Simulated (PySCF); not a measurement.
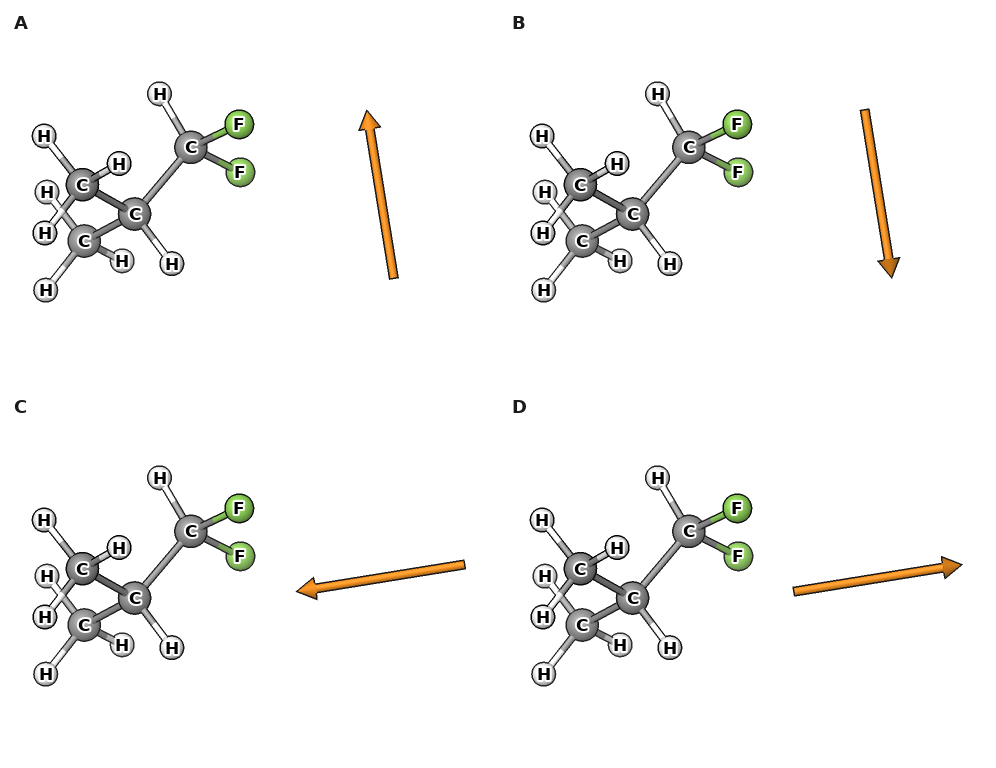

The same molecule four times, each with an arrow. Geometry: an end point of a reaction path computed with GFN2-xTB. Method: PBE0/pcSseg-1, gas phase (PySCF 2.14.0).

**Which arrow points along the dipole moment, from the negative to the positive end?**

C. The dipole moment is 2.23 D.

Time and hardware: the PBE0/pcSseg-1 NMR shielding run behind this (14 atoms in its input) needed 10 s of wall time on one thread of Arm Neoverse V2, with a peak memory of 0.76 GiB. The host was shared with other jobs.
